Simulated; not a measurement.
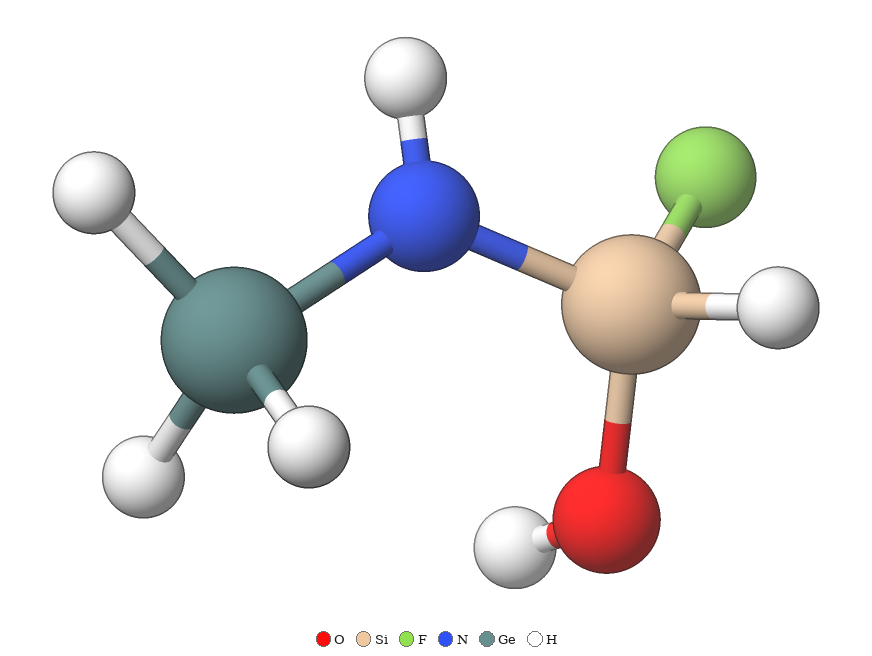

Rendered structure (ball-and-stick style).

The geometry was computed by an optimisation with PBE0-D4/def2-TZVP.

> What is the molecular formula?

FGeH₆NOSi, 11 atoms: 1 fluorine, 1 germanium, 6 hydrogen, 1 nitrogen, 1 oxygen and 1 silicon.

> What is its SMILES?

O[Si@@H](F)[NH][GeH3]

> How many bonds of each kind are drawn?

3 Ge–H, 1 O–Si, 1 F–Si, 1 N–Si, 1 Ge–N, 1 O–H, 1 Si–H, 1 N–H.

> What is the point group of this geometry?

C1.

The parts below concern this one geometry. Atoms keep their numbers from picture to picture.

### Shape

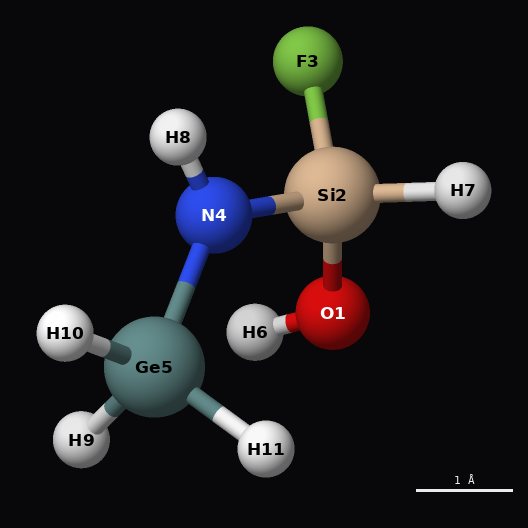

Numbered structure.

List the bonds and their lengths.

| bond | length (Å) |
| --- | --- |
| O1–Si2 | 1.631 |
| O1–H6 | 0.959 |
| Si2–F3 | 1.597 |
| Si2–N4 | 1.698 |
| Si2–H7 | 1.473 |
| N4–Ge5 | 1.845 |
| N4–H8 | 1.009 |
| Ge5–H9 | 1.539 |
| Ge5–H10 | 1.535 |
| Ge5–H11 | 1.537 |

### Levels of theory compared

Program: an electronic-structure code.

Tabulate vertical IP (eV), HOMO–LUMO gap (eV) at these levels: B3LYP-D4/def2-TZVPP; PBE-D4/def2-TZVPP; PBE0-D4/def2-TZVPP; r2SCAN-D4/def2-TZVPP; ωB97M-V/def2-TZVPP; ωB97X-V/def2-TZVPP.

```csv
level,vertical IP (eV),HOMO–LUMO gap (eV)
B3LYP-D4/def2-TZVPP,9.81,7.40
PBE-D4/def2-TZVPP,9.53,5.70
PBE0-D4/def2-TZVPP,9.76,7.92
r2SCAN-D4/def2-TZVPP,9.60,6.43
ωB97M-V/def2-TZVPP,9.94,11.83
ωB97X-V/def2-TZVPP,9.95,12.29
```

### Dipole moment

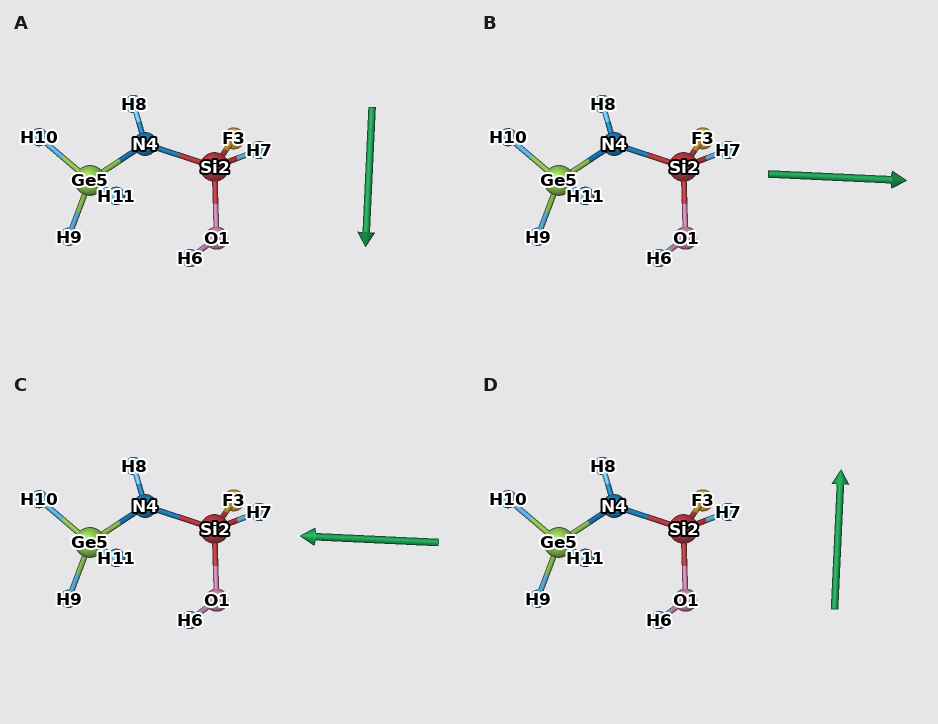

The same molecule four times, each with an arrow. Method: RKS PBE0-D4/def2-TZVP.

> Which arrow points along the dipole moment, from the negative to the positive end?

C. The dipole moment is 2.31 D; it points from the side of H7 to the side of H10 (the outermost atoms at the two ends).

### Vibrations

Harmonic vibrations computed with RKS PBE0-D4/def2-TZVP at a stationary point of the same level.

> How many vibrational modes are there, and where do they lie?

27 modes: 31, 44, 99, 220, 267, 292, 370, 389, 562, 639, 688, 785, 837, 850, 866, 870, 890, 898, 947, 988, 1181, 2143, 2159, 2172, 2282, 3633, 3913 cm⁻¹.

Time and hardware: 14 timed runs behind this (inputs of 11 atoms) took 4.2 s to 2 min of wall time each (median 13 s), on 2 threads of AMD EPYC 7R13, plus one NVIDIA H100 GPU for 2 of the runs. Of these: PBE-D4/def2-TZVPP single point, 4.2 s on 2 threads; B3LYP-D4/def2-TZVPP single point, 9 s on 2 threads; PBE-D4/def2-TZVPP, 13 s on 2 threads; wB97M-V/def2-TZVPP single point, 19 s on 2 threads; wB97X-V/def2-TZVPP, 27 s on 2 threads; PBE0-D4/def2-TZVP vibrational analysis, 2 min on one NVIDIA H100 GPU, with 2 threads. The times give a sense of scale, and aren't a controlled comparison. The hosts and some GPUs were shared, so the times are rough. The program was a development build.
